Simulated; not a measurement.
# Mo2S4 sheet: levels of theory

Aim: for Mo2S4 sheet, compare levels of theory; the runs are relaxing the atoms and single point.

Program: an electronic-structure code. Level of theory: DFT PBE+D3(BJ), scalar-relativistic, plane waves, PAW, and further levels as typed in the inputs. These are calculated values, not measurements.

**1. The starting structure**

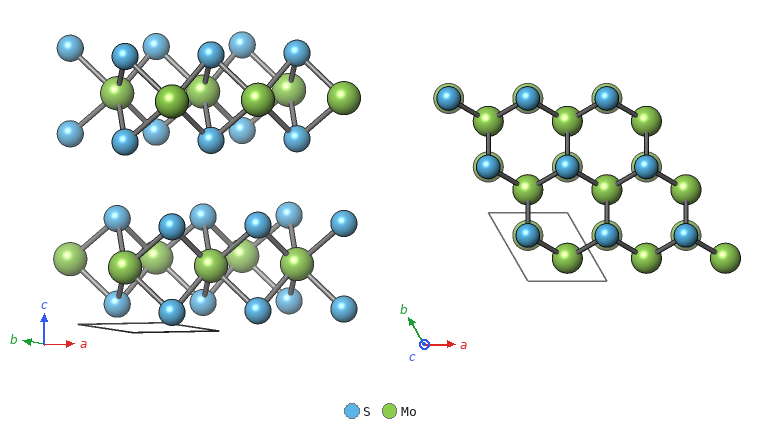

The starting structure, seen from the side (left, normal up) and from above (right) (sulfur blue, molybdenum green). 3×3×1 cells are drawn.

Structure file:

```cif
data_structure
_symmetry_space_group_name_H-M 'P-3m1'
_symmetry_Int_Tables_number 164
_cell_length_a 3.1600
_cell_length_b 3.1600
_cell_length_c 25.2800
_cell_angle_alpha 90.000
_cell_angle_beta 90.000
_cell_angle_gamma 120.000
_cell_volume 218.62
loop_
_atom_site_label
_atom_site_type_symbol
_atom_site_symmetry_multiplicity
_atom_site_Wyckoff_symbol
_atom_site_fract_x
_atom_site_fract_y
_atom_site_fract_z
_atom_site_occupancy
S1 S 2 d 0.66667 0.33333 0.31646 1
Mo1 Mo 2 d 0.33333 0.66667 0.37836 1
S2 S 2 d 0.66667 0.33333 0.44027 1
```

**2. Relaxing the atoms: Mo2S4 sheet, no spin**

Input file input.yaml:

```yaml
crystal:
  lattice:
    - [3.16, 0.0, 0.0]
    - [-1.58, 2.736640276, 0.0]
    - [0.0, 0.0, 25.28]
  atoms:
    - { symbol: S, position: [0.6666666667, 0.3333333333, 0.3164556962] }
    - { symbol: Mo, position: [0.3333333333, 0.6666666667, 0.3783623418] }
    - { symbol: S, position: [0.6666666667, 0.3333333333, 0.4402689873] }
    - { symbol: S, position: [0.3333333333, 0.6666666667, 0.5597310127] }
    - { symbol: Mo, position: [0.6666666667, 0.3333333333, 0.6216376582] }
    - { symbol: S, position: [0.3333333333, 0.6666666667, 0.6835443038] }
scf:
  occupations: { method: fixed }
  n_extra_bands: 6
output:
  forces: true
  stress: false
  write_density: true
  write_potential: true
  elf: true
  volumetric_format: npy
kpoints:
  mp_grid: { grid: [12, 12, 1] }
efield:
  axis: 3
  dipole_correction: true
hamiltonian:
  xc: pbe
  dispersion: d3bj
relax:
  f_tol: 0.005
  max_steps: 120
```

Launch:

```sh
dft run input.yaml --threads 4 --pin off --max-ram 11264MiB --backend cpu --events-out ev --progress --plain --runs-dir out
```

The program printed:

```text
Warning: RAYON_NUM_THREADS=4 ignored (pool sized by the plan → 4); use --threads N
scf.n_extra_bands = 6 over 26 filled bands (N_el = 52.0): the run solves 32 bands
Engine: dft, aarch64-unknown-linux-gnu
Pseudopotentials: kind: paw
Pseudopotential: S, paw, valence charge 6, recommended cutoff 420 eV (normal), S.paw
Pseudopotential: Mo, paw, valence charge 14, recommended cutoff 420 eV (normal), Mo.paw
Functional definition: PBE
  parameter kappa = 0.804
  parameter beta = 0.06672455060314922
  exchange = pbe_x(kappa = kappa, mu = beta*pi^2/3)
  correlation = pbe_c(beta = beta)
Crystal: 6 atoms, lattice volume = 218.616 Å³
Basis set: ecut = 420 eV, 4201 PW (Γ), exchange–correlation on 48×48×360 points (8 copies of the dense FFT grid, shifted against one another)
Bands: 32, of which v1, the nominal top of the filled ones, is band 26 counted from 1 (25 counted from 0)
Symmetry: 6 space group operations
k-points: 19 of 144 (time reversal used)
Non-local potential: S, projectors of the file, l = 0: 2, l = 1: 2, l = 2: 2
Non-local potential: Mo, projectors of the file, l = 0: 3, l = 1: 2, l = 2: 2, l = 3: 1
PAW form: soft (Blöchl's): semilocal exchange-correlation on the pseudo side does not see the compensation charge
PAW one-centre angular grid: S, 110 points (default); XC on 64 Gauss nodes
PAW one-centre angular grid: Mo, 590 points (default); XC on 64 Gauss nodes
Initial density: superposition of atomic densities (neutral atoms: chi_scale 0, normalization atom), corrected by the library's trained network
Initial wavefunctions: pseudopotential atomic-orbital guess
Functional: x = pbe(κ = 0.804, μ = 0.2195149727645171), c = pbe(β = 0.06672455060314922)
SCF iter   1: F=—  HF=-13527.790869 eV  |F-HF|=—  |Δ(HF+E_count)|=         —  Δρ=4.12e-3  dr2=7.92e-2  ethr=1.77e-3  p=0.000 e·Å  D=2.66e-14 V/Å  ΔV_dip=-0.00 eV  dr2_dipole=5.48e-9  V_vac-E_F(+/−)=5.47/5.47 eV  ⟨swp⟩=6.2  Hψ=2695  notcnv=0  defer=56
efield: sawtooth ramp at fractional position 0.9500 (placed from the atoms, in the widest stretch of the axis that holds none; the zero of the levels goes with the place), width 0.1000; the density the first Hamiltonian is built on has a dipole p = 0.000 e·Å; the dipole correction subtracts the counter field D = 2.66e-14 V/Å, which shifts the + side's vacuum level by -0.00 eV against the − side's; the planar-averaged density in the ramp window peaks in size at 4.9e-5 e/Å³
preconditioner: auto → none  [insulator: Δε(μ)=1.257 eV  Ē_g=7.765 eV  n_scr=16 (ndim 8)  ℏωp=15.1 eV  f_vac=0.502  ε∞_Penn≈4.8]
SCF iter   2: F=—  HF=-13527.924937 eV  |F-HF|=—  |Δ(HF+E_count)|=   1.34e-1  Δρ=7.47e-3  dr2=1.49e0  ethr=1.52e-4  p=-0.000 e·Å  D=-4.76e-5 V/Å  ΔV_dip=0.00 eV  dr2_dipole=8.31e-8  V_vac-E_F(+/−)=6.12/6.12 eV  ⟨swp⟩=5.1  Hψ=1604  notcnv=0  defer=75  κ⁻¹=1.0e0(r=1)
density mixer auto → broyden: gapped, with few screened modes (density of states about μ 0.14 of a free-electron gas's, 16 screened modes)
SCF iter   3: F=—  HF=-13527.795159 eV  |F-HF|=—  |Δ(HF+E_count)|=   1.30e-1  Δρ=1.87e-3  dr2=2.63e-3  ethr=1.52e-4  p=-0.000 e·Å  D=-1.40e-5 V/Å  ΔV_dip=0.00 eV  dr2_dipole=5.49e-10  V_vac-E_F(+/−)=5.50/5.50 eV  ⟨swp⟩=5.0  Hψ=1432  notcnv=0  defer=76  κ⁻¹=6.5e-4(r=2)
SCF iter   4: F=—  HF=-13527.798691 eV  |F-HF|=—  |Δ(HF+E_count)|=   3.53e-3  Δρ=1.28e-3  dr2=5.91e-3  ethr=5.06e-6  p=0.000 e·Å  D=2.38e-6 V/Å  ΔV_dip=-0.00 eV  dr2_dipole=2.84e-11  V_vac-E_F(+/−)=5.53/5.53 eV  ⟨swp⟩=3.2  Hψ=1273  notcnv=0  defer=76  κ⁻¹=4.1e-4(r=3)
SCF iter   5: F=—  HF=-13527.798916 eV  |F-HF|=—  |Δ(HF+E_count)|=   2.25e-4  Δρ=2.75e-4  dr2=9.52e-5  ethr=5.06e-6  p=0.000 e·Å  D=8.98e-6 V/Å  ΔV_dip=-0.00 eV  dr2_dipole=1.65e-10  V_vac-E_F(+/−)=5.48/5.48 eV  ⟨swp⟩=2.1  Hψ=862  notcnv=0  defer=76  κ⁻¹=6.8e-5(r=4)
SCF iter   6: F=—  HF=-13527.798892 eV  |F-HF|=—  |Δ(HF+E_count)|=   2.46e-5  Δρ=3.66e-5  dr2=1.17e-6  ethr=1.83e-7  p=0.000 e·Å  D=2.51e-6 V/Å  ΔV_dip=-0.00 eV  dr2_dipole=1.28e-9  V_vac-E_F(+/−)=5.48/5.48 eV  ⟨swp⟩=2.6  Hψ=1160  notcnv=0  defer=73  κ⁻¹=2.2e-6(r=5)
SCF iter   7: F=-13527.798893 eV  HF=-13527.798893 eV  |F-HF|=6.86e-8  |Δ(HF+E_count)|=   1.88e-6  Δρ=1.01e-5  dr2=2.88e-7  ethr=1.20e-9  p=-0.000 e·Å  D=-2.60e-5 V/Å  ΔV_dip=0.00 eV  dr2_dipole=6.18e-8  V_vac-E_F(+/−)=5.48/5.48 eV  ⟨swp⟩=11.9  Hψ=5195  notcnv=0
SCF 1 converged in 7 iterations: F = -13527.798893 eV  dr2 = 2.88e-7
relax step   1: F+E_penalty+E_count = -13527.79889347 eV  Δ(F+E_penalty+E_count) = +0.000e0 eV  max|allowed force component| = 3.211e-2 eV/Å  Δτ_max = 0.0000 Å  (7 SCF iters, dr2 threshold 6.25e-7 eV, accepted)
[... 18 lines left out ...]
relax step   2: F+E_penalty+E_count = -13527.78743935 eV  Δ(F+E_penalty+E_count) = +1.145e-2 eV  max|allowed force component| = 1.441e-1 eV/Å  Δτ_max = 0.1463 Å  (11 SCF iters, rejected (line search))
[... 15 lines left out ...]
relax step   3: F+E_penalty+E_count = -13527.80080909 eV  Δ(F+E_penalty+E_count) = -1.916e-3 eV  max|allowed force component| = 2.064e-2 eV/Å  Δτ_max = 0.0641 Å  (11 SCF iters, accepted)
[... 13 lines left out ...]
relax step   4: F+E_penalty+E_count = -13527.80075567 eV  Δ(F+E_penalty+E_count) = +5.341e-5 eV  max|allowed force component| = 9.182e-2 eV/Å  Δτ_max = 0.0178 Å  (9 SCF iters, rejected (line search))
[... 12 lines left out ...]
relax step   5: F+E_penalty+E_count = -13527.80104484 eV  Δ(F+E_penalty+E_count) = -2.358e-4 eV  max|allowed force component| = 6.697e-3 eV/Å  Δτ_max = 0.0089 Å  (8 SCF iters, accepted)
[... 12 lines left out ...]
relax step   6: F+E_penalty+E_count = -13527.80109953 eV  Δ(F+E_penalty+E_count) = -5.468e-5 eV  max|allowed force component| = 2.285e-3 eV/Å  Δτ_max = 0.0082 Å  (8 SCF iters, accepted)
NSCF: frozen V_eff on 19 k-points
the band table was solved once a step of the walk had ended and its energy, with any forces and stress, was formed, with the checks that follow a solve (3442 applications of the Hamiltonian). They found nothing against the state; the energy, forces and stress were not computed again (output.eigenvalues in the input reference)
SCF converged after 8 iterations
Stability not checked: this state was not tested for a lower state beside it, because the mixer in use, unlike msr1, does not test its closes by its own steps (another_mixer; see scf.mixing.algorithm and scf.lower_state_search)
Free energy (F): -13527.801100 eV
Harris-Foulkes:  -13527.801100 eV  (|F-HF|=4.19e-9)
Internal energy: -13527.801100 eV  (E = F + TS)
E sigma→0 (E₀):  -13527.801100 eV
Fermi energy:    2.507566 eV
Dipole field:    D = 0.000031 V/Å  (p = 0.000037 e·Å, saw-weighted, corrected)
Work function:   Φ+ = 5.4109 eV   Φ− = 5.4117 eV
Levels:          The Fermi level and band energies are counted from a zero that moves with the ramp; work functions are not
--- Per-component energies (eV) ---
  E_band       = -740.936177
  E_kinetic    = 1312.845885
  E_local      = -40360.473409  (includes V_loc(G=0)·N_el)
  E_nonlocal   = 398.376692
  E_hartree    = 19512.745708
  E_xc         = -757.327949
  E_vxc        = -810.430441  (∫ρ·V_xc dr)
  E_paw        = -8803.111163  (= ΣΔE_a)
  E_vpaw       = -306.746220  (= ΣTr[D̂ρ^β])
  E_aug_tail   = 0.000082  (compensation charges beyond the density's cutoff)
  E_efield     = 0.000000  (sawtooth field / dipole correction)
  E_vefield    = 0.000000  (∫n·V_field dr)
  E_ewald      = 15171.387083
  E_disp       = -2.244029  (pairwise vdW)
  E_smearing   = -0.000000  (= −TS)
  E_closure    = -0.000000  (closes the sum)
  Σ components = -13527.801100   (vs F -13527.801100, Δ=0.00e0)
--- Forces (eV/Å), atoms counted from 1 ---
  atom   1  S      0.00000000    -0.00000000     0.00086947
  atom   2  Mo     0.00000000     0.00000000    -0.00181649
  atom   3  S      0.00000000    -0.00000000     0.00219229
  atom   4  S      0.00000000     0.00000000    -0.00228562
  atom   5  Mo    -0.00000000     0.00000000     0.00165527
  atom   6  S     -0.00000000     0.00000000    -0.00061625
  max |Σ_I F_I| component: 1.33e-6 eV/Å
--- Band table (eV; the first three rows and the last of 19) ---
  k-point 0: bands = ["-58.8488", "-58.8486", "-33.0021", "-33.0020", "-32.7699", "-32.7699", "-32.7698", "-32.7698", "-12.2833", "-12.1100", "-11.0008", "-10.7384", "-4.0282", "-3.4276", "-0.6142", "-0.6142", "-0.6056", "-0.6056", "-0.4077", "0.4984", "0.4984", "0.5279", "0.5279", "0.7315", "1.7548", "2.5076", "4.7859", "4.7859", "4.8088", "4.8088", "4.9967", "4.9967"]
[... 3 lines left out ...]
--- Relaxed structure (6 steps of the walk, 4 accepted, 0 SCFs on fresh bases) ---
  F+E_penalty+E_count = -13527.80109953 eV   max|allowed force component| = 2.285e-3 eV/Å
  atoms:
    - { symbol: S, position: [0.6666666666666667, 0.33333333333333337, 0.3183238146121704] }
    - { symbol: Mo, position: [0.33333333333333337, 0.6666666666666667, 0.38022519515030523] }
    - { symbol: S, position: [0.6666666666666667, 0.33333333333333337, 0.4420590776373382] }
    - { symbol: S, position: [0.33333333333333337, 0.6666666666666667, 0.5579411838963396] }
    - { symbol: Mo, position: [0.6666666666666667, 0.33333333333333337, 0.6197749295870153] }
    - { symbol: S, position: [0.33333333333333337, 0.6666666666666667, 0.6816757991168313] }
```

It took 34 s on 4 threads of Arm Neoverse N1, shared host; peak memory 0.57 GiB.

Step by step:

```
step  E - E(step 1) (eV/cell)  largest force component (eV/Å)
   1                   0.0000                          0.0321
   2                   0.0115                          0.1441
   3                  -0.0019                          0.0206
   4                  -0.0019                          0.0918
   5                  -0.0022                          0.0067
   6                  -0.0022                          0.0023
```

Step 1 is the start. Steps 2, 4 were tried and not accepted.

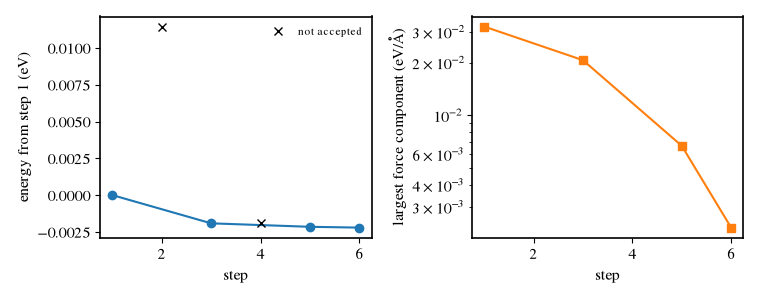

Energy and largest force along the relaxation.

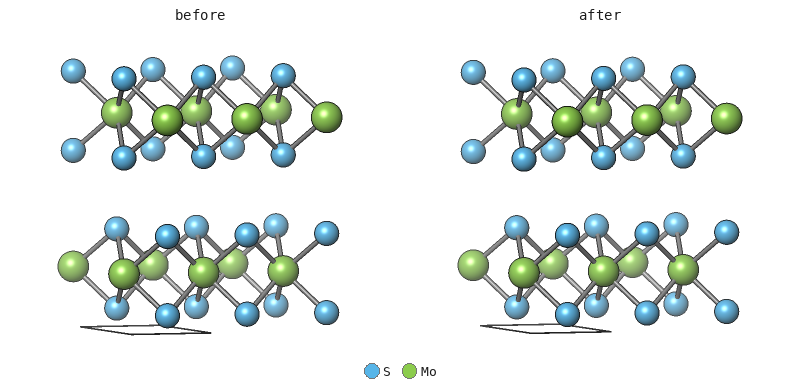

The structure before (left) and after (right) the relaxation, drawn at the same scale. The change is too small to see at this scale.

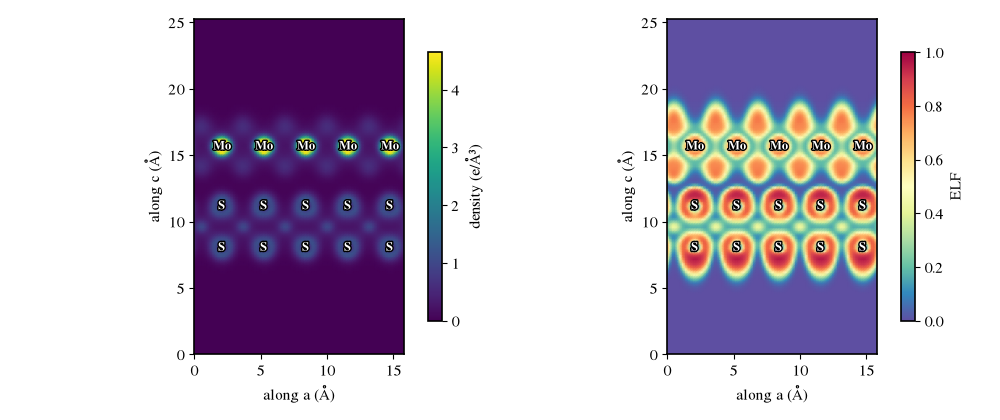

Density (left) and ELF (right) in a lattice plane of the grid's cell (edges 3.16 and 25.28 Å, at 0.333 of the third edge), which holds S and Mo. Only atoms in the plane are labelled; the density scale stops at 4.65 e/Å³. Both are smooth fields of the valence electrons: close to the nuclei they are not physical.

Maxima of ELF outside the ion cores: 0.96 beside S, off the lines to its neighbours, 0.9 Å from S; 0.86 on the S–Mo line, 0.8 Å from S; 0.45 between the atoms, 1.8 Å from Mo.

**3. Single point: LDA**

It takes the final geometry of step 2.

Input file input.yaml:

```yaml
crystal:
  lattice:
    - [3.16, 0.0, 0.0]
    - [-1.58, 2.736640276, 0.0]
    - [0.0, 0.0, 25.28]
  atoms:
    - { symbol: S, position: [0.6666666667, 0.3333333333, 0.3183238146] }
    - { symbol: Mo, position: [0.3333333333, 0.6666666667, 0.3802251952] }
    - { symbol: S, position: [0.6666666667, 0.3333333333, 0.4420590776] }
    - { symbol: S, position: [0.3333333333, 0.6666666667, 0.5579411839] }
    - { symbol: Mo, position: [0.6666666667, 0.3333333333, 0.6197749296] }
    - { symbol: S, position: [0.3333333333, 0.6666666667, 0.6816757991] }
scf:
  occupations: { method: fixed }
  n_extra_bands: 6
output:
  eigenvalues: true
kpoints:
  mp_grid: { grid: [12, 12, 1] }
efield:
  axis: 3
  dipole_correction: true
hamiltonian:
  xc: lda
```

Launch:

```sh
dft run input.yaml --threads 4 --pin off --max-ram 11264MiB --backend cpu --events-out ev --progress --plain --runs-dir out
```

The program printed, cut to the lines that bear on the results:

```text
Warning: RAYON_NUM_THREADS=4 ignored (pool sized by the plan → 4); use --threads N
scf.n_extra_bands = 6 over 26 filled bands (N_el = 52.0): the run solves 32 bands
[...]
[... 3 set-up lines as earlier in the session ...]
Functional definition: SPW92
[...]
Crystal: 6 atoms, lattice volume = 218.616 Å³
Basis set: ecut = 420 eV, 4201 PW (Γ)
Bands: 32, of which v1, the nominal top of the filled ones, is band 26 counted from 1 (25 counted from 0)
[... 1 set-up line as earlier in the session ...]
k-points: 19 of 144 (time reversal used)
[...]
SCF iter   1: F=—  HF=-13169.622201 eV  |F-HF|=—  |Δ(HF+E_count)|=         —  Δρ=5.65e-3  dr2=1.08e-1  ethr=1.77e-3  p=0.000 e·Å  D=1.67e-7 V/Å  ΔV_dip=-0.00 eV  dr2_dipole=1.30e-11  V_vac-E_F(+/−)=5.61/5.61 eV  ⟨swp⟩=6.5  Hψ=2758  notcnv=0  defer=58
[...]
density mixer auto → broyden: gapped, with few screened modes (density of states about μ 0.15 of a free-electron gas's, 16 screened modes)
[...]
SCF iter  10: F=-13169.616489 eV  HF=-13169.616489 eV  |F-HF|=7.35e-9  |Δ(HF+E_count)|=   8.48e-8  Δρ=2.49e-6  dr2=1.20e-8  ethr=1.92e-10  p=-0.000 e·Å  D=-3.66e-7 V/Å  ΔV_dip=0.00 eV  dr2_dipole=2.28e-13  V_vac-E_F(+/−)=5.63/5.63 eV  ⟨swp⟩=10.3  Hψ=2549  notcnv=0
[...]
SCF converged after 10 iterations
Stability not checked: this state was not tested for a lower state beside it, because the mixer in use, unlike msr1, does not test its closes by its own steps (another_mixer; see scf.mixing.algorithm and scf.lower_state_search)
Free energy (F): -13169.616489 eV
[...]
E sigma→0 (E₀):  -13169.616489 eV
Fermi energy:    2.291222 eV
Dipole field:    D = -0.000001 V/Å  (p = -0.000001 e·Å, saw-weighted, corrected)
Work function:   Φ+ = 5.6266 eV   Φ− = 5.6266 eV
Levels:          The Fermi level and band energies are counted from a zero that moves with the ramp; work functions are not
[...]
--- Band table (eV; the first three rows and the last of 19) ---
[...]
```

Wall time 7.2 s (4 threads of Arm Neoverse N1, shared host); peak memory 0.49 GiB.

**4. Single point: PBE**

It takes the final geometry of step 2.

Changes to input.yaml since step 3:

```diff
@@ -23,2 +23,2 @@
 hamiltonian:
-  xc: lda
+  xc: pbe
```

Launch:

```sh
dft run input.yaml --threads 4 --pin off --max-ram 11264MiB --backend cpu --events-out ev --progress --plain --runs-dir out
```

The program printed, cut to the lines that bear on the results:

```text
Warning: RAYON_NUM_THREADS=4 ignored (pool sized by the plan → 4); use --threads N
scf.n_extra_bands = 6 over 26 filled bands (N_el = 52.0): the run solves 32 bands
[...]
[... 4 set-up lines as earlier in the session ...]
[...]
Crystal: 6 atoms, lattice volume = 218.616 Å³
Basis set: ecut = 420 eV, 4201 PW (Γ)
Bands: 32, of which v1, the nominal top of the filled ones, is band 26 counted from 1 (25 counted from 0)
[... 1 set-up line as earlier in the session ...]
k-points: 19 of 144 (time reversal used)
[...]
SCF iter   1: F=—  HF=-13525.549388 eV  |F-HF|=—  |Δ(HF+E_count)|=         —  Δρ=4.12e-3  dr2=8.10e-2  ethr=1.77e-3  p=0.000 e·Å  D=1.67e-7 V/Å  ΔV_dip=-0.00 eV  dr2_dipole=7.14e-10  V_vac-E_F(+/−)=5.39/5.39 eV  ⟨swp⟩=6.2  Hψ=2708  notcnv=0  defer=56
[...]
density mixer auto → broyden: gapped, with few screened modes (density of states about μ 0.15 of a free-electron gas's, 16 screened modes)
[...]
SCF iter  10: F=-13525.557078 eV  HF=-13525.557078 eV  |F-HF|=1.49e-8  |Δ(HF+E_count)|=  3.44e-10  Δρ=1.76e-6  dr2=4.42e-9  ethr=1.92e-10  p=-0.000 e·Å  D=-5.18e-7 V/Å  ΔV_dip=0.00 eV  dr2_dipole=7.45e-13  V_vac-E_F(+/−)=5.41/5.41 eV  ⟨swp⟩=1.0  Hψ=1483  notcnv=0
[...]
SCF converged after 10 iterations
Stability not checked: this state was not tested for a lower state beside it, because the mixer in use, unlike msr1, does not test its closes by its own steps (another_mixer; see scf.mixing.algorithm and scf.lower_state_search)
Free energy (F): -13525.557078 eV
[...]
E sigma→0 (E₀):  -13525.557078 eV
Fermi energy:    2.507687 eV
Dipole field:    D = 0.000001 V/Å  (p = 0.000001 e·Å, saw-weighted, corrected)
Work function:   Φ+ = 5.4111 eV   Φ− = 5.4111 eV
Levels:          The Fermi level and band energies are counted from a zero that moves with the ramp; work functions are not
[...]
--- Band table (eV; the first three rows and the last of 19) ---
[...]
```

Run time: 7.3 s. Hardware: 4 threads of Arm Neoverse N1, shared host; peak memory 0.5 GiB.

**5. Single point: r2SCAN**

It takes the final geometry of step 2.

Changes to input.yaml since step 4:

```diff
@@ -17,2 +17,6 @@
   eigenvalues: true
+  write_density: true
+  write_potential: true
+  elf: true
+  volumetric_format: npy
 kpoints:
@@ -23,2 +27,2 @@
 hamiltonian:
-  xc: pbe
+  xc: r2scan
```

Launch:

```sh
dft run input.yaml --threads 4 --pin off --max-ram 11264MiB --backend cpu --events-out ev --progress --plain --runs-dir out
```

The program printed, cut to the lines that bear on the results:

```text
Warning: RAYON_NUM_THREADS=4 ignored (pool sized by the plan → 4); use --threads N
scf.n_extra_bands = 6 over 26 filled bands (N_el = 52.0): the run solves 32 bands
[...]
[... 1 set-up line as earlier in the session ...]
Pseudopotential: S, paw, valence charge 6, recommended cutoff 500 eV (meta_gga), S.paw
Pseudopotential: Mo, paw, valence charge 14, recommended cutoff 500 eV (meta_gga), Mo.paw
Functional definition: r2SCAN
[...]
Crystal: 6 atoms, lattice volume = 218.616 Å³
Basis set: ecut = 500 eV, 5529 PW (Γ), exchange–correlation on 96×96×768 points (64 copies of the dense FFT grid, shifted against one another)
Bands: 32, of which v1, the nominal top of the filled ones, is band 26 counted from 1 (25 counted from 0)
[... 1 set-up line as earlier in the session ...]
k-points: 19 of 144 (time reversal used)
[...]
SCF iter   1: F=—  HF=-13564.150915 eV  |F-HF|=—  |Δ(HF+E_count)|=         —  Δρ=7.20e-3  dr2=1.91e-1  dr2_τ=1.03e-1  ethr=1.77e-3  p=0.000 e·Å  D=1.66e-7 V/Å  ΔV_dip=-0.00 eV  dr2_dipole=6.28e-9  V_vac-E_F(+/−)=5.41/5.42 eV  ⟨swp⟩=6.3  Hψ=2776  notcnv=0  defer=64
[...]
SCF iter  11: F=-13564.237887 eV  HF=-13564.237887 eV  |F-HF|=1.12e-8  |Δ(HF+E_count)|=   2.39e-8  Δρ=3.39e-6  dr2=3.42e-8  dr2_τ=2.21e-9  ethr=1.92e-10  p=-0.000 e·Å  D=-2.18e-6 V/Å  ΔV_dip=0.00 eV  dr2_dipole=4.02e-10  V_vac-E_F(+/−)=5.60/5.60 eV  ⟨swp⟩=1.0  Hψ=1492  notcnv=0
[...]
WARN: The output density's exchange-correlation potential varies sharply where the density is thin. Do not read a vacuum level from v_tot or v_xc, or from such a field of the output density. On a cell that repeats whose density bears no net charge and no dipole along the vacuum's axis use [...]
SCF converged after 11 iterations
Stability not checked: this state was not tested for a lower state beside it, because the mixer in use, unlike msr1, does not test its closes by its own steps (another_mixer; see scf.mixing.algorithm and scf.lower_state_search)
Free energy (F): -13564.237887 eV
[...]
E sigma→0 (E₀):  -13564.237887 eV
Fermi energy:    2.356762 eV
Dipole field:    D = 0.000024 V/Å  (p = 0.000029 e·Å, saw-weighted, corrected)
Work function:   Φ+ = 5.5988 eV   Φ− = 5.5994 eV
Levels:          The Fermi level and band energies are counted from a zero that moves with the ramp; work functions are not
[...]
--- Band table (eV; the first three rows and the last of 19) ---
[...]
```

Wall time 18 s (4 threads of Arm Neoverse N1, shared host); peak memory 0.9 GiB.

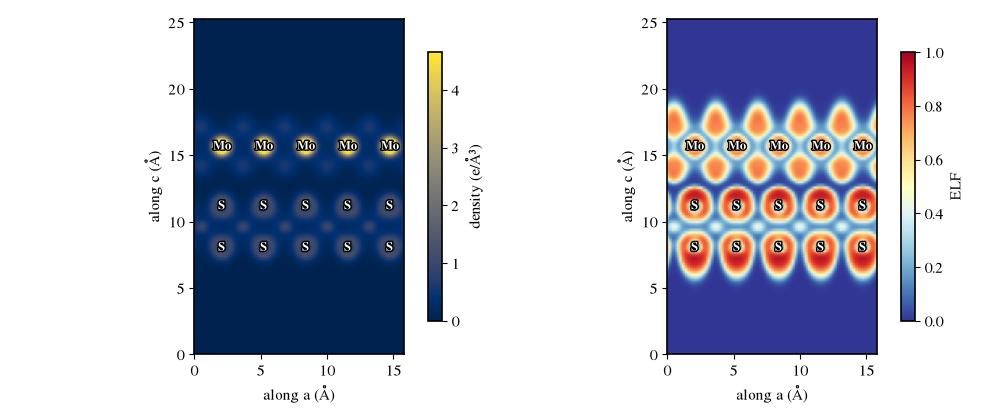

Density (left) and ELF (right) in a lattice plane of the grid's cell (edges 3.16 and 25.28 Å, at 0.333 of the third edge), which holds S and Mo. Only atoms in the plane are labelled; the density scale stops at 4.65 e/Å³. Both are smooth fields of the valence electrons: close to the nuclei they are not physical.

The highest ELF values outside the cores: 0.96 beside S, off the lines to its neighbours, 0.9 Å from S; 0.87 on the S–Mo line, 0.8 Å from S; 0.48 between the atoms, 1.8 Å from Mo.

(Continued in part 2 of 2.)
